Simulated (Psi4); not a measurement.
# U-wB97/6-31G(d,p) (density fitting, Cartesian functions) run of CaH (SMILES [CaH])

What is the vertical doublet–quartet gap of CaH at U-wB97/6-31G** (density fitting, Cartesian functions)? 

Program for the calculation: Psi4 1.11.

9 further runs of the same task are left out: 2 that didn't finish, 7 set aside as unsound or not needed.

**1. The system as given**

CaH has 2 atoms, charge 0, and is taken as a doublet. As SMILES, `[CaH]`. Geometry: a GFN2-xTB (4 decimals) relaxation, a rough one for these elements and not checked as a minimum.

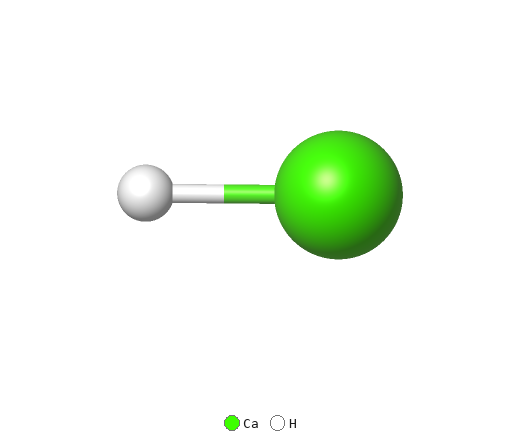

The structure, seen from a chosen angle (calcium green, hydrogen white).

**2. Energy and gradient at U-wB97/6-31G(d,p) (density fitting, Cartesian functions)**

The input, cah.sdf:

```

     RDKit          3D

  2  1  0  0  0  0  0  0  0  0999 V2000
    0.0000    0.0000    0.0000 Ca  0  0  0  0  0  1  0  0  0  0  0  0
    0.0000    0.0000    2.0299 H   0  0  0  0  0  0  0  0  0  0  0  0
  2  1  1  0
M  RAD  1   1   2
M  END
$$$$
```

The input, calc.py:

```python
import psi4
from rdkit import Chem

psi4.set_memory('1600 MB')
psi4.set_num_threads(1)
psi4.set_output_file('run.log', False)

rd = Chem.SDMolSupplier('cah.sdf', removeHs=False, sanitize=False)[0]
xyz = rd.GetConformer().GetPositions()
atoms = '\n'.join(f'{a.GetSymbol()} {x:.4f} {y:.4f} {z:.4f}' for a, (x, y, z) in zip(rd.GetAtoms(), xyz))
m = psi4.geometry('0 2\n' + atoms + '')

psi4.set_options({
    'basis': '6-31G**',
    'reference': 'uks',
    'scf_type': 'mem_df',
})

E, wfn = psi4.gradient('wb97', return_wfn=True)
print('gradient / Eh bohr^-1')
print(E.np.round(6))
print(f'energy = {wfn.energy():.10f} Eh')
for k, v in sorted(psi4.core.scalar_variables().items()):
    print(f'{k:45s} {v:18.10f}')
```

Command:

```
$ python calc.py
```

run.log:

```text
[...]
  Running in c2v symmetry.
[...]
  Nuclear repulsion =    5.213825416720036
[...]
  Multiplicity = 2
[...]
  Nalpha       = 11
  Nbeta        = 10
[...]
    Number of basis functions: 28
[...]
   @DF-UKS iter   1:  -678.04073231012319   -5.29349e-01   8.88674e-03 DIIS/ADIIS
[...]
   @DF-UKS iter  12:  -678.07186364630468   -9.09495e-13   6.60811e-09 DIIS
[...]
   @S^2 Observed:                7.541406592E-01
[...]
    Orbital Energies [Eh]
    ---------------------
    Alpha Occupied:
       1A1  -144.643710     2A1   -15.351473     1B2   -12.543282
       1B1   -12.543282     3A1   -12.540839     4A1    -1.966803
       2B1    -1.246247     2B2    -1.246247     5A1    -1.235381
       6A1    -0.337175     7A1    -0.205539
    Alpha Virtual:
       3B2     0.016082     3B1     0.016082     8A1     0.083324
       9A1     0.096429     4B2     0.178732     4B1     0.178732
      10A1     0.203203    11A1     0.286665     1A2     0.286667
       5B1     0.287301     5B2     0.287301    12A1     0.441549
      13A1     0.452512    14A1     1.094613     6B1     2.280114
[...]
  @DF-UKS Final Energy:  -678.07186364630468
   => Energetics <=
    Nuclear Repulsion Energy =              5.2138254167200362
    One-Electron Energy =                -937.4870603466897592
    Two-Electron Energy =                 286.3188797772673411
    DFT Exchange-Correlation Energy =     -32.1175084936023723
    Empirical Dispersion Energy =           0.0000000000000000
    VV10 Nonlocal Energy =                  0.0000000000000000
    Total Energy =                       -678.0718636463047915
[...]
 Multipole Moments:
 ------------------------------------------------------------------------------------
     Multipole            Electronic (a.u.)      Nuclear  (a.u.)        Total (a.u.)
 ------------------------------------------------------------------------------------
 L = 1.  Multiply by 2.5417464519 to convert [e a0] to [Debye]
 Dipole X            :          0.0000000            0.0000000            0.0000000
 Dipole Y            :          0.0000000            0.0000000            0.0000000
 Dipole Z            :         -2.6917462            1.8543935           -0.8373527
 Magnitude           :                                                    0.8373527
[...]
  -Total Gradient:
     Atom            X                  Y                   Z
    ------   -----------------  -----------------  -----------------
       1       -0.000000000000     0.000000000000     0.009854363545
       2        0.000000000000     0.000000000000    -0.009470468299
[...]
```

Standard output:

```text
gradient / Eh bohr^-1
[[-0.        0.        0.009854]
 [ 0.        0.       -0.00947 ]]
energy = -678.0718636463 Eh
CURRENT ENERGY                                   -678.0718636463
CURRENT REFERENCE ENERGY                         -678.0718636463
DD SOLVATION ENERGY                                 0.0000000000
DFT FUNCTIONAL TOTAL ENERGY                      -678.0718636463
DFT TOTAL ENERGY                                 -678.0718636463
DFT VV10 ENERGY                                     0.0000000000
DFT XC ENERGY                                     -32.1175084936
GRID ELECTRONS ALPHA                               10.9999997323
GRID ELECTRONS BETA                                 9.9999995666
GRID ELECTRONS TOTAL                               20.9999992990
NUCLEAR REPULSION ENERGY                            5.2138254167
ONE-ELECTRON ENERGY                              -937.4870603467
PCM POLARIZATION ENERGY                             0.0000000000
PE ENERGY                                           0.0000000000
SCF ITERATION ENERGY                             -678.0718636463
SCF ITERATIONS                                     12.0000000000
SCF TOTAL ENERGY                                 -678.0718636463
TWO-ELECTRON ENERGY                               286.3188797773
XC GRID RADIAL POINTS                              75.0000000000
XC GRID SPHERICAL POINTS                          302.0000000000
XC GRID TOTAL POINTS                            43454.0000000000
```

Run time: 4.8 s. Hardware: 1 thread of Intel Xeon Platinum 8259CL at 2.50GHz (Skylake/Cascade Lake), shared host; peak memory 0.27 GiB.

**3. The quartet, same level**

The input, job.py:

```python
import psi4

psi4.set_memory(1600000000)
psi4.set_num_threads(1)
psi4.core.set_output_file('cah.out', False)

geom = psi4.geometry("""
0 4
Ca     0.00000000     0.00000000     0.00000000
H      0.00000000     0.00000000     3.83591727
units bohr
""")

psi4.set_options({
    'basis': '6-31G**',
    'reference': 'uks',
    'scf_type': 'mem_df',
})

e_tot = psi4.gradient("wb97", molecule=geom)
print('gradient / Eh bohr^-1')
print(e_tot.np.round(6))
```

Command:

```
$ python job.py
```

cah.out:

```text
[...]
  Running in c2v symmetry.
[...]
  Nuclear repulsion =    5.213876784157026
[...]
  Multiplicity = 4
[...]
  Nalpha       = 12
  Nbeta        = 9
[...]
    Number of basis functions: 28
[...]
   @DF-UKS iter   1:  -677.89285488398093   -3.82444e-01   5.39406e-03 DIIS/ADIIS
[...]
   @DF-UKS iter  11:  -677.90718076372661   -1.02318e-12   5.66106e-09 DIIS
[...]
   @S^2 Observed:                3.750126497E+00
[...]
    Orbital Energies [Eh]
    ---------------------
    Alpha Occupied:
       1A1  -144.675622     2A1   -15.384604     1B2   -12.576169
       3A1   -12.575965     1B1   -12.574491     4A1    -2.002895
       5A1    -1.284755     2B2    -1.279521     2B1    -1.271757
       6A1    -0.573286     7A1    -0.237022     3B1    -0.155510
    Alpha Virtual:
       3B2    -0.001571     8A1     0.030322     9A1     0.088124
       4B1     0.151804     4B2     0.161973    10A1     0.180772
       5B2     0.254767     5B1     0.255160     1A2     0.265363
      11A1     0.271966    12A1     0.358028    13A1     0.444465
      14A1     0.861284     6B2     1.978620     6B1     1.980001
[...]
  @DF-UKS Final Energy:  -677.90718076372661
   => Energetics <=
    Nuclear Repulsion Energy =              5.2138767841570264
    One-Electron Energy =                -936.4654149771413358
    Two-Electron Energy =                 285.4205581586174958
    DFT Exchange-Correlation Energy =     -32.0762007293598614
    Empirical Dispersion Energy =           0.0000000000000000
    VV10 Nonlocal Energy =                  0.0000000000000000
    Total Energy =                       -677.9071807637266147
[...]
 Multipole Moments:
 ------------------------------------------------------------------------------------
     Multipole            Electronic (a.u.)      Nuclear  (a.u.)        Total (a.u.)
 ------------------------------------------------------------------------------------
 L = 1.  Multiply by 2.5417464519 to convert [e a0] to [Debye]
 Dipole X            :          0.0000000            0.0000000            0.0000000
 Dipole Y            :          0.0000000            0.0000000            0.0000000
 Dipole Z            :         -0.8101076            1.8543752            1.0442677
 Magnitude           :                                                    1.0442677
[...]
  -Total Gradient:
     Atom            X                  Y                   Z
    ------   -----------------  -----------------  -----------------
       1       -0.000000000000     0.000000000000     0.043070807975
       2       -0.000000000000    -0.000000000000    -0.043247249219
[...]
```

Standard output:

```text
gradient / Eh bohr^-1
[[-0.        0.        0.043071]
 [-0.       -0.       -0.043247]]
```

It took 4.5 s on 1 thread of Intel Xeon Platinum 8259CL at 2.50GHz (Skylake/Cascade Lake), shared host; peak memory 0.24 GiB.

**4. Outcome**

At U-wB97/6-31G** (density fitting, Cartesian functions):

| quantity | value |
| --- | --- |
| doublet: total energy | -678.07186 Eh |
| doublet: dipole moment | 2.13 D |
| doublet: HOMO energy (highest over α and β) | -5.59 eV |
| doublet: LUMO energy (lowest over α and β) | 0.44 eV |
| doublet: ⟨S²⟩ | 0.754 |
| doublet: largest force on an atom | 0.507 eV/Å |
| quartet: total energy | -677.90718 Eh |
| quartet: dipole moment | 2.65 D |
| quartet: HOMO energy (highest over α and β) | -4.23 eV |
| quartet: LUMO energy (lowest over α and β) | -0.04 eV |
| quartet: ⟨S²⟩ | 3.750 |
| quartet: largest force on an atom | 2.224 eV/Å |
| vertical energy of the quartet above the doublet | 4.481 eV |

**Reading.** At this shape the quartet lies 4.48 eV (103 kcal/mol) above the doublet. The largest force (doublet) is 0.51 eV/Å: the shape isn't a stationary point for this species at this level.
